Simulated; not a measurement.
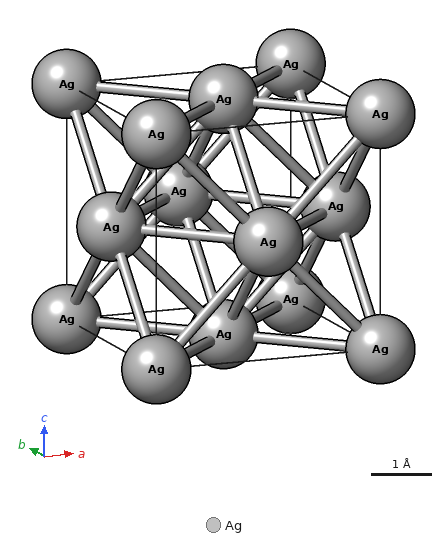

The structure as given in the input (ball-and-stick view of the cell 4 times as large as that of the calculation, set on its symmetry axes, seen slightly off an axis). Near neighbours in the crystal (not all of them lie inside the picture): Ag has 12 Ag at 2.89 Å.

## Run report: Ag, geometry relaxation

- system: Ag (1 atom in the cell)
- method: DFT, PBEsol, PAW with the program's default frozen-core files, scalar-relativistic, no spin polarisation

The structure was built on a prototype by a generator; it need not be a known phase. It belongs to a series of runs on one base structure; here: bulk cell relaxed.

## Log
```
Engine: dft, x86_64-unknown-linux-gnu
Pseudopotentials: kind: paw
Pseudopotential: Ag, paw, valence charge 19, recommended cutoff 420 eV (normal), Ag.paw
Functional definition: PBEsol
  exchange = pbesol_x
  correlation = pbesol_c
Crystal: 1 atoms, lattice volume = 17.050 Å³
Basis set: ecut = 420 eV, 331 PW (Γ), exchange–correlation on 40×40×40 points (8 copies of the dense FFT grid, shifted against one another)
Bands: 14, of which v1, the nominal top of the filled ones, is band 10 counted from 1 (9 counted from 0)
Symmetry: 48 space group operations
Space group: Fm-3m (ITA 225), of the structure as read, at distance tolerance 2.6e-5 Å
k-points: 195 of 5832
Non-local potential: Ag, projectors of the file, l = 0: 3, l = 1: 2, l = 2: 2, l = 3: 1
PAW form: soft (Blöchl's): semilocal exchange-correlation on the pseudo side does not see the compensation charge
PAW frozen core: Ag, regenerated for the run's functional, and the local potential with it (the file was generated under x = pbe(κ = 0.804, μ = 0.2195149727645171), c = pbe(β = 0.06672455060314922))
PAW one-centre angular grid: Ag, 590 points (default); XC on 64 Gauss nodes
Initial density: superposition of atomic densities (neutral atoms: chi_scale 0, normalization atom), corrected by the library's trained network
Initial wavefunctions: pseudopotential atomic-orbital guess
Functional: x = pbesol(κ = 0.804, μ = 0.12345679012345678), c = pbesol(β = 0.046)
SCF iter   1: F=—  HF=-7522.255098 eV  |F-HF|=—  |Δ(HF+E_count)|=         —  Δρ=9.99e-3  dr2=1.58e-2  ethr=1.77e-3  ⟨swp⟩=4.6  Hψ=13471  notcnv=0
preconditioner: auto → none  [metal: Δε(μ)=0.183 eV  Ē_g=16.111 eV  σ=0.100 eV  W_gap=0.42  n_scr=8 (ndim 8)  ℏωp=29.8 eV  f_vac=0.000  D(μ)=0.22/eV (n_scr^D=0)  sad-step TF]
SCF iter   2: F=—  HF=-7522.250739 eV  |F-HF|=—  |Δ(HF+E_count)|=   4.36e-3  Δρ=2.69e-3  dr2=1.19e-3  ethr=8.34e-5  ⟨swp⟩=1.6  Hψ=4701  notcnv=0
SCF iter   3: F=—  HF=-7522.250394 eV  |F-HF|=—  |Δ(HF+E_count)|=   3.44e-4  Δρ=8.60e-4  dr2=3.97e-5  ethr=6.25e-6  ⟨swp⟩=2.3  Hψ=3658  notcnv=0
SCF iter   4: F=—  HF=-7522.250386 eV  |F-HF|=—  |Δ(HF+E_count)|=   8.47e-6  Δρ=1.26e-4  dr2=1.09e-6  ethr=2.09e-7  ⟨swp⟩=2.5  Hψ=4554  notcnv=0
iter 5 did not close the SCF: its close was put off for the readings that it lacked (scf_convergence_deferred on its scf_iter line)
SCF iter   5: F=-7522.250386 eV  HF=-7522.250386 eV  |F-HF|=2.56e-9  |Δ(HF+E_count)|=   2.81e-7  Δρ=8.42e-6  dr2=5.89e-9  ethr=5.74e-9  ⟨swp⟩=2.0  Hψ=4520  notcnv=0
SCF iter   6: F=-7522.250386 eV  HF=-7522.250386 eV  |F-HF|=4.18e-11  |Δ(HF+E_count)|=  3.64e-12  Δρ=6.11e-7  dr2=5.03e-11  ethr=3.10e-11  ⟨swp⟩=4.0  Hψ=12896  notcnv=0
SCF 1 converged in 6 iterations: F = -7522.250386 eV  dr2 = 5.03e-11
  greatest PAW one-centre occupation: 1.001 electrons in one spin orbital (limit 2), on the Ag atom at site 0 (counted from 0), in its partial waves of l = 0
relax step   1: F+E_penalty+E_count = -7522.25038592 eV  Δ(F+E_penalty+E_count) = +0.000e0 eV  max|allowed force component| = 0.000e0 eV/Å  Δτ_max = 0.0000 Å  P = -2.565 GPa  Ω = 17.050 Å³  (6 SCF iters, dr2 threshold 1.00e-7 eV, accepted)
Crystal: 1 atoms, lattice volume = 16.337 Å³
Initial density: handed on by an earlier stage of this run
Initial wavefunctions: those handed on with the density
iter 1 solved again at ethr=2.12e-5 eV; its pass at ethr=3.10e-3 eV (dr2=4.03e-3 eV) is discarded
SCF iter   1: F=—  HF=-7522.252379 eV  |F-HF|=—  |Δ(HF+E_count)|=         —  Δρ=4.49e-3  dr2=3.60e-3  ethr=2.12e-5  ⟨swp⟩=1.0  Hψ=18135  notcnv=0
preconditioner: auto → none  [metal: Δε(μ)=0.188 eV  Ē_g=16.589 eV  σ=0.100 eV  W_gap=0.43  n_scr=8 (ndim 8)  ℏωp=30.5 eV  f_vac=0.000  D(μ)=0.22/eV (n_scr^D=0)]
SCF iter   2: F=—  HF=-7522.251525 eV  |F-HF|=—  |Δ(HF+E_count)|=   8.54e-4  Δρ=2.60e-3  dr2=5.90e-4  ethr=1.90e-5  ⟨swp⟩=2.1  Hψ=3881  notcnv=0
SCF iter   3: F=—  HF=-7522.251353 eV  |F-HF|=—  |Δ(HF+E_count)|=   1.72e-4  Δρ=7.09e-4  dr2=3.93e-5  ethr=3.10e-6  ⟨swp⟩=2.5  Hψ=4246  notcnv=0
SCF iter   4: F=—  HF=-7522.251307 eV  |F-HF|=—  |Δ(HF+E_count)|=   4.57e-5  Δρ=5.59e-5  dr2=1.65e-7  ethr=2.07e-7  ⟨swp⟩=2.0  Hψ=3438  notcnv=0
SCF iter   5: F=-7522.251307 eV  HF=-7522.251307 eV  |F-HF|=2.64e-10  |Δ(HF+E_count)|=   6.90e-8  Δρ=5.03e-6  dr2=2.12e-9  ethr=5.26e-10  ⟨swp⟩=6.0  Hψ=12116  notcnv=0
SCF 2 converged in 5 iterations: F = -7522.251307 eV  dr2 = 2.12e-9
relax step   2: F+E_penalty+E_count = -7522.25130739 eV  Δ(F+E_penalty+E_count) = -9.215e-4 eV  max|allowed force component| = 0.000e0 eV/Å  Δτ_max = 0.0000 Å  P = +2.482 GPa  Ω = 16.337 Å³  energy of the carried Pulay correction = +1.960e-4 eV  (5 SCF iters, dr2 threshold 1.00e-7 eV, accepted)
Crystal: 1 atoms, lattice volume = 16.680 Å³
iter 1 solved again at ethr=4.30e-6 eV; its pass at ethr=3.10e-3 eV (dr2=8.17e-4 eV) is discarded
SCF iter   1: F=—  HF=-7522.253931 eV  |F-HF|=—  |Δ(HF+E_count)|=         —  Δρ=2.18e-3  dr2=8.82e-4  ethr=4.30e-6  ⟨swp⟩=1.4  Hψ=17777  notcnv=0
preconditioner: auto → none  [metal: Δε(μ)=0.189 eV  Ē_g=16.433 eV  σ=0.100 eV  W_gap=0.43  n_scr=8 (ndim 8)  ℏωp=30.2 eV  f_vac=0.000  D(μ)=0.22/eV (n_scr^D=0)]
SCF iter   2: F=—  HF=-7522.253726 eV  |F-HF|=—  |Δ(HF+E_count)|=   2.05e-4  Δρ=1.29e-3  dr2=1.48e-4  ethr=4.30e-6  ⟨swp⟩=2.1  Hψ=3877  notcnv=0
SCF iter   3: F=—  HF=-7522.253671 eV  |F-HF|=—  |Δ(HF+E_count)|=   5.42e-5  Δρ=3.51e-4  dr2=1.02e-5  ethr=7.81e-7  ⟨swp⟩=2.4  Hψ=4202  notcnv=0
SCF iter   4: F=—  HF=-7522.253668 eV  |F-HF|=—  |Δ(HF+E_count)|=   3.10e-6  Δρ=3.06e-5  dr2=5.25e-8  ethr=5.26e-10  ⟨swp⟩=6.0  Hψ=14676  notcnv=0
SCF iter   5: F=-7522.253668 eV  HF=-7522.253668 eV  |F-HF|=1.15e-10  |Δ(HF+E_count)|=   1.64e-8  Δρ=1.46e-6  dr2=7.39e-11  ethr=2.76e-10  ⟨swp⟩=4.0  Hψ=13608  notcnv=0
SCF 3 converged in 5 iterations: F = -7522.253668 eV  dr2 = 7.39e-11
relax step   3: F+E_penalty+E_count = -7522.25366837 eV  Δ(F+E_penalty+E_count) = -2.361e-3 eV  max|allowed force component| = 0.000e0 eV/Å  Δτ_max = 0.0000 Å  P = -0.128 GPa  Ω = 16.680 Å³  energy of the carried Pulay correction = +1.007e-4 eV  (5 SCF iters, dr2 threshold 1.00e-7 eV, accepted)
Crystal: 1 atoms, lattice volume = 16.662 Å³
iter 1 solved again at ethr=1.01e-8 eV; its pass at ethr=3.10e-3 eV (dr2=1.93e-6 eV) is discarded
SCF iter   1: F=—  HF=-7522.253681 eV  |F-HF|=—  |Δ(HF+E_count)|=         —  Δρ=1.12e-4  dr2=2.30e-6  ethr=1.01e-8  ⟨swp⟩=2.3  Hψ=17133  notcnv=0
preconditioner: auto → none  [metal: Δε(μ)=0.192 eV  Ē_g=16.424 eV  σ=0.100 eV  W_gap=0.44  n_scr=8 (ndim 8)  ℏωp=30.2 eV  f_vac=0.000  D(μ)=0.22/eV (n_scr^D=0)]
SCF iter   2: F=—  HF=-7522.253681 eV  |F-HF|=—  |Δ(HF+E_count)|=   4.29e-7  Δρ=6.56e-5  dr2=3.84e-7  ethr=1.01e-8  ⟨swp⟩=2.0  Hψ=3834  notcnv=0
SCF iter   3: F=-7522.253680 eV  HF=-7522.253680 eV  |F-HF|=9.87e-9  |Δ(HF+E_count)|=   1.26e-7  Δρ=1.76e-5  dr2=2.57e-8  ethr=2.16e-10  ⟨swp⟩=5.0  Hψ=14659  notcnv=0
SCF 4 converged in 3 iterations: F = -7522.253680 eV  dr2 = 2.57e-8
relax step   4: F+E_penalty+E_count = -7522.25368045 eV  Δ(F+E_penalty+E_count) = -1.208e-5 eV  max|allowed force component| = 0.000e0 eV/Å  Δτ_max = 0.0000 Å  P = -0.003 GPa  Ω = 16.662 Å³  energy of the carried Pulay correction = +1.055e-4 eV  (3 SCF iters, dr2 threshold 4.11e-8 eV, accepted)
Initial wavefunctions: pseudopotential atomic-orbital guess (no wavefunctions were taken with the density)
iter 1 solved again at ethr=2.29e-8 eV; its pass at ethr=3.10e-3 eV (dr2=4.36e-6 eV) is discarded
SCF iter   1: F=—  HF=-7522.253571 eV  |F-HF|=—  |Δ(HF+E_count)|=         —  Δρ=6.52e-5  dr2=1.53e-7  ethr=2.29e-8  ⟨swp⟩=3.1  Hψ=20585  notcnv=0
preconditioner: auto → none  [metal: Δε(μ)=0.192 eV  Ē_g=16.425 eV  σ=0.100 eV  W_gap=0.44  n_scr=8 (ndim 8)  ℏωp=30.2 eV  f_vac=0.000  D(μ)=0.22/eV (n_scr^D=0)]
SCF iter   2: F=—  HF=-7522.253565 eV  |F-HF|=—  |Δ(HF+E_count)|=   6.10e-6  Δρ=2.73e-5  dr2=3.80e-8  ethr=8.04e-10  ⟨swp⟩=2.6  Hψ=4666  notcnv=0
SCF iter   3: F=—  HF=-7522.253565 eV  |F-HF|=—  |Δ(HF+E_count)|=  8.93e-10  Δρ=1.26e-5  dr2=1.62e-8  ethr=2.00e-10  ⟨swp⟩=2.1  Hψ=3663  notcnv=0
SCF iter   4: F=—  HF=-7522.253565 eV  |F-HF|=—  |Δ(HF+E_count)|=   4.73e-9  Δρ=1.50e-6  dr2=5.96e-11  ethr=8.51e-11  ⟨swp⟩=2.6  Hψ=4371  notcnv=0
SCF iter   5: F=-7522.253565 eV  HF=-7522.253565 eV  |F-HF|=3.64e-12  |Δ(HF+E_count)|=  1.39e-10  Δρ=3.38e-8  dr2=5.99e-14  ethr=1.00e-12  ⟨swp⟩=5.0  Hψ=9784  notcnv=0
SCF 5 converged in 5 iterations: F = -7522.253565 eV  dr2 = 5.99e-14
relax step   5: F+E_penalty+E_count = -7522.25356509 eV  Δ(F+E_penalty+E_count) = +1.154e-4 eV  max|allowed force component| = 0.000e0 eV/Å  Δτ_max = 0.0000 Å  P = +0.005 GPa  Ω = 16.662 Å³  stress off target by 4.58e-3 GPa  SCF on the basis re-selected at this cell (its energy is not comparable with the rows above)  (5 SCF iters)
```

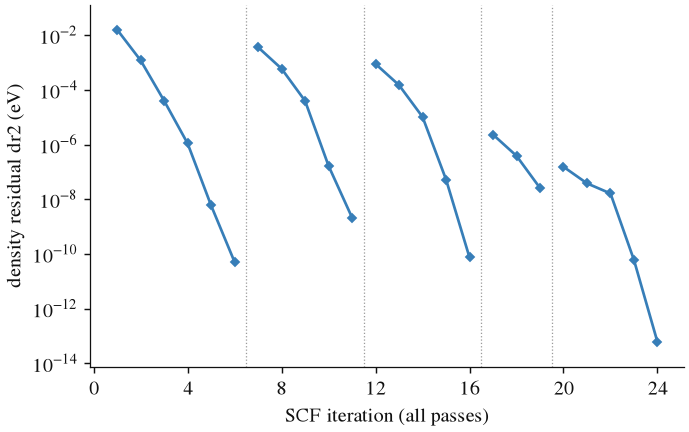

Convergence of the self-consistent field: density residual dr2 against the SCF iteration. The dotted lines part the SCF passes of the relaxation: geometry steps, rejected trials and re-solves on a re-selected basis. The 5 passes take 3 to 6 iterations each, 24 in all.

```
basis re-selected at this cell: Δ(F+E_penalty+E_count) = +1.154e-4 eV, ΔP = +0.007 GPa vs the last step (what re-selecting the basis moved, of the pressure what is left beyond the Pulay correction that the steps carried, after the strain that the cell walked since its last selection, with what the two solves' SCF thresholds leave and, on support functions, any second-order correction that the steps lacked; it is no measure of the basis error at this ecutwfc). This SCF's stress stands 4.58e-3 GPa from its target on what of the cell is left free (relax.cell.stress_tol is 5.00e-2 GPa) and its largest allowed force component is 0.00e0 eV/Å (relax.f_tol is 5.00e-3 eV/Å): within both
SCF converged after 5 iterations
Free energy (F): -7522.253565 eV
Harris-Foulkes:  -7522.253565 eV  (|F-HF|=3.64e-12)
Internal energy: -7522.246104 eV  (E = F + TS)
E sigma→0 (E₀):  -7522.249835 eV
Entropy (-TS):   -0.007461 eV (-7.461 meV/atom)
Fermi energy:    17.678387 eV
--- Per-component energies (eV) ---
  E_band       = -227.874253
  E_kinetic    = 527.470681
  E_local      = -2157.841766  (includes V_loc(G=0)·N_el)
  E_nonlocal   = 82.422204
  E_hartree    = 982.826263
  E_xc         = -183.849928
  E_vxc        = -234.593660  (∫ρ·V_xc dr)
  E_paw        = -3834.424951  (= ΣΔE_a)
  E_vpaw       = -410.984527  (= ΣTr[D̂ρ^β])
  E_aug_tail   = 0.000298  (compensation charges beyond the density's cutoff)
  E_ewald      = -2939.171644
  E_core_change = 0.322739  (= ΣΔE_core)
  E_smearing   = -0.007461  (= −TS)
  E_closure    = 0.000000  (closes the sum)
  Σ components = -7522.253565   (vs F -7522.253565, Δ=0.00e0)
--- Forces (eV/Å), atoms counted from 1 ---
  atom   1  Ag    -0.00000000    -0.00000000    -0.00000000
  max |Σ_I F_I| component: 9.45e-32 eV/Å
--- Stress (GPa, compression-positive) ---
        0.004577      -0.000000       0.000000
       -0.000000       0.004577       0.000000
        0.000000      -0.000000       0.004577
  P = ⅓ Tr σ = 0.0046 GPa (0.046 kbar)
--- Band table (eV; the first three rows and the last of 195) ---
  k-point 0: bands = ["-74.2117", "-37.6166", "-37.6166", "-37.6166", "9.6818", "12.8630", "12.8630", "12.8630", "13.9586", "13.9586", "33.5728", "37.2866", "37.2866", "37.2866"]
  k-point 1: bands = ["-74.2111", "-37.6221", "-37.6174", "-37.6174", "9.7807", "12.8387", "12.8914", "12.8914", "13.9473", "13.9473", "33.6065", "36.4778", "37.3398", "37.3398"]
  k-point 2: bands = ["-74.2094", "-37.6379", "-37.6198", "-37.6198", "10.0668", "12.7810", "12.9652", "12.9652", "13.9250", "13.9250", "33.4498", "35.0469", "37.4766", "37.4766"]
  k-point 194: bands = ["-74.1859", "-37.7463", "-37.7285", "-37.6869", "11.8826", "12.2983", "12.8475", "13.9918", "15.0138", "23.0122", "24.4051", "24.7791", "26.0601", "39.4920"]
--- Relaxed structure (4 steps of the walk, 4 accepted, 1 SCFs on fresh bases) ---
  F+E_penalty+E_count = -7522.25356509 eV   max|allowed force component| = 0.000e0 eV/Å   (the final SCF, on the basis selected at the relaxed cell)
  cell:  # Å, volume = 16.6621 Å³
    - [1.7395918598794616e-34, 2.0272174535501524, 2.027217453550153]
    - [2.027217453550153, 3.1965497969881395e-34, 2.027217453550153]
    - [2.027217453550153, 2.0272174535501524, 3.6384140922395064e-34]
  atoms:
    - { symbol: Ag, position: [0.0, 0.0, 0.0] }
```

## File rho_z.tsv
```
# z_ang	rho[e/angstrom^3]
# format = dft-planar-average/11
# lattice	0.000000000	2.027217454	2.027217454
# lattice	2.027217454	0.000000000	2.027217454
# lattice	2.027217454	2.027217454	0.000000000
# sites	1
# site	47	0.000000000	0.000000000	0.000000000
0.000000	2.665401e0
0.143346	2.541785e0
0.286692	2.205393e0
0.430038	1.743402e0
0.573384	1.260478e0
0.716730	8.439064e-1
0.860076	5.411797e-1
1.003421	3.561926e-1
1.146767	2.602664e-1
1.290113	2.162593e-1
1.433459	2.030568e-1
1.576805	2.162593e-1
1.720151	2.602664e-1
1.863497	3.561926e-1
2.006843	5.411797e-1
2.150189	8.439064e-1
2.293535	1.260478e0
2.436881	1.743402e0
2.580227	2.205393e0
2.723572	2.541785e0
```

## File v_z.tsv
```
# z_ang	v_es[eV]	v_tot[eV]
# format = dft-planar-average/11
# xc	pbesol
# density_cutoff_ev	1680
# datasets	Ag=:simpson_from_first_knot:soft:shift=-955930
# lattice	0.000000000	2.027217454	2.027217454
# lattice	2.027217454	0.000000000	2.027217454
# lattice	2.027217454	2.027217454	0.000000000
# sites	1
# site	47	0.000000000	0.000000000	0.000000000
0.000000	4.808849e0	-1.040075e1
0.143346	5.107830e0	-9.960782e0
0.286692	5.986931e0	-8.675429e0
0.430038	7.387270e0	-6.644961e0
0.573384	9.206633e0	-4.031980e0
0.716730	1.129726e1	-1.058705e0
0.860076	1.348074e1	2.016125e0
1.003421	1.554278e1	4.883802e0
1.146767	1.721231e1	7.180562e0
1.290113	1.821157e1	8.573185e0
1.433459	1.850618e1	9.002103e0
1.576805	1.821157e1	8.573185e0
1.720151	1.721231e1	7.180562e0
1.863497	1.554278e1	4.883802e0
2.006843	1.348074e1	2.016125e0
2.150189	1.129726e1	-1.058705e0
2.293535	9.206633e0	-4.031980e0
2.436881	7.387270e0	-6.644961e0
2.580227	5.986931e0	-8.675429e0
2.723572	5.107830e0	-9.960782e0
```

## Trajectory as extended XYZ (Å, eV, eV/Å), 5 frames, from step=1 to step=5
```
1
Lattice="0.0000 2.0428 2.0428 2.0428 0.0000 2.0428 2.0428 2.0428 0.0000" Properties=species:S:1:pos:R:3:forces:R:3 step=1 energy=-7522.25039 pressure_GPa=-2.57
Ag    0.0000    0.0000    0.0000    0.0000   0.0000   0.0000
1
Lattice="0.0000 2.0139 2.0139 2.0139 0.0000 2.0139 2.0139 2.0139 0.0000" Properties=species:S:1:pos:R:3:forces:R:3 step=2 energy=-7522.25131 pressure_GPa=2.48
Ag    0.0000    0.0000    0.0000    0.0000   0.0000   0.0000
1
Lattice="0.0000 2.0279 2.0279 2.0279 0.0000 2.0279 2.0279 2.0279 0.0000" Properties=species:S:1:pos:R:3:forces:R:3 step=3 energy=-7522.25367 pressure_GPa=-0.13
Ag    0.0000    0.0000    0.0000    0.0000   0.0000   0.0000
1
Lattice="0.0000 2.0272 2.0272 2.0272 0.0000 2.0272 2.0272 2.0272 0.0000" Properties=species:S:1:pos:R:3:forces:R:3 step=4 energy=-7522.25368 pressure_GPa=-0.00
Ag    0.0000    0.0000    0.0000    0.0000   0.0000   0.0000
1
Lattice="0.0000 2.0272 2.0272 2.0272 0.0000 2.0272 2.0272 2.0272 0.0000" Properties=species:S:1:pos:R:3:forces:R:3 step=5 energy=-7522.25356 pressure_GPa=0.00
Ag    0.0000    0.0000    0.0000    0.0000   0.0000   0.0000
```

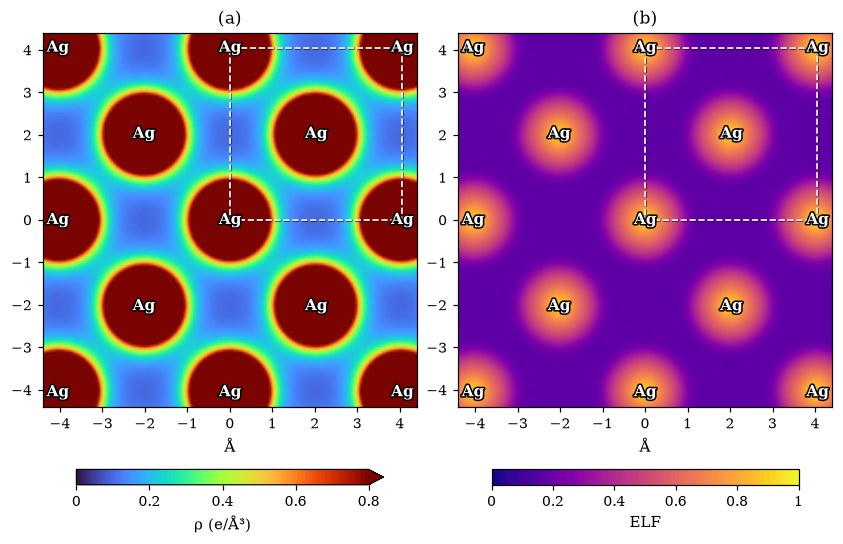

(a) valence electron density; (b) ELF on the (001) plane of the conventional cell. Ag–Ag (2.87 Å): ρ at the midpoint is about 0.22 e/Å³; the ELF is about 0.15 at the midpoint; no shared electron pair. Away from the nuclei the density in this plane falls to 0.1 e/Å³ at its lowest. The strong features right at Ag lie inside the PAW spheres (semicore, d or f shells) and say nothing about bonding. Core electrons are frozen (PAW), so the fields are smoothed inside the atomic spheres.

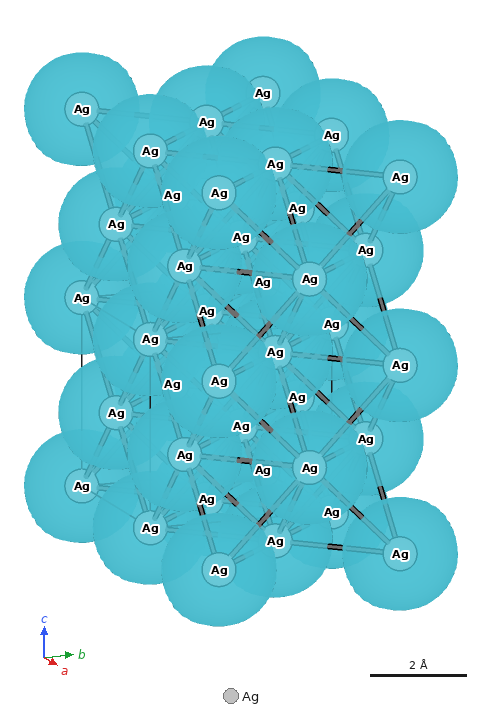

Isosurface of the valence pseudo-density at 0.3 e/Å³ (cyan), seen slightly off an axis. Sticks mark near contacts. The outline is the cell set on symmetry axes. At this value the density breaks into separate islands; it holds about 90 % of the electrons treated as valence (semicore included). It is pinched off along the Ag–Ag (2.87 Å) contacts. On the grid the lowest density along these lines, outside the cores, is 0.23 e/Å³ (Ag–Ag, 2.87 Å).

The run was set up as follows.

## Input file
```yaml
crystal:
  lattice:
    - [0.0, 2.0428264039, 2.0428264039]
    - [2.0428264039, 0.0, 2.0428264039]
    - [2.0428264039, 2.0428264039, 0.0]
  atoms:
    - { symbol: Ag, position: [0.0, 0.0, 0.0] }
kpoints:
  mp_grid: { grid: [18, 18, 18] }
scf:
  occupations: { method: fermi_dirac, width: 0.1 }
hamiltonian:
  xc: pbesol
  pseudopotentials: { kind: paw }
output:
  forces: true
  stress: true
  write_density: true
  write_potential: true
  elf: true
  volumetric_format: npy
relax:
  f_tol: 0.005
  max_steps: 40
  cell: {}
```

Launch command:
```bash
dft run input.yaml --threads 2 --pin off --max-ram 4096MiB --backend cpu --events-out ev --progress --plain --runs-dir out
```

## Summary

```csv
quantity,value
outcome,converged
space group (tolerance 0.01 Å),Fm-3m (225)
electrons treated,19
free energy,−7522.2536 eV
Fermi energy,17.678 eV
pressure,0.00 GPa
final volume,16.66 Å³
largest force (length of the vector) at the end,under 0.001 eV/Å
final cell,"a = 2.867 Å, b = 2.867 Å, c = 2.867 Å, α = 60.00°, β = 60.00°, γ = 60.00°"
hardware,"2 threads of Intel Xeon @ 2.90GHz (Ice Lake), 64 GiB of memory available, shared host"
wall time,5.2 s (CPU time 8.8 s)
peak memory,0.37 GiB
```
